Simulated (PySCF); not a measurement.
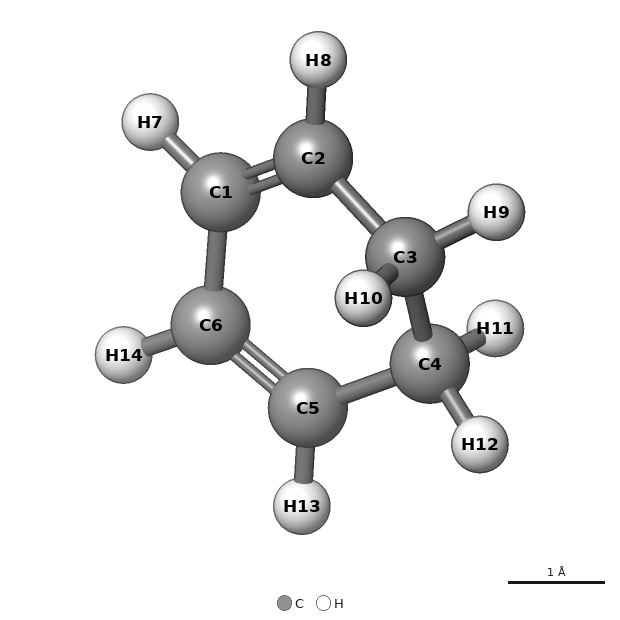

The atoms are numbered. The computed structure is the end point of a PBE0-D3(BJ)/def2-SVP optimisation. No frequency run is at hand to confirm it as a minimum.

**What is the geometry at C2?**

C2 has 3 neighbours (C1 at 1.34, C3 at 1.50, H8 at 1.09 Å); the arrangement is trigonal planar.

**What is the geometry at C3?**

C3 has 4 neighbours (C2 at 1.50, C4 at 1.53, H9 at 1.10, H10 at 1.11 Å); the arrangement is tetrahedral.

**How are the neighbours of atom 1 arranged?**

C1 has 3 neighbours (C2 at 1.34, C6 at 1.46, H7 at 1.09 Å); the arrangement is trigonal planar.

**What is the dihedral angle C6–C1–C2–C3?**

2° in size, that is syn (eclipsed).

The PBE0-D3(BJ)/def2-SVP geometry optimisation behind this (14 atoms in its input) needed 73 s of wall time on one thread of Arm Neoverse V1, with a peak memory of 0.49 GiB. The host was shared, so the time is rough.
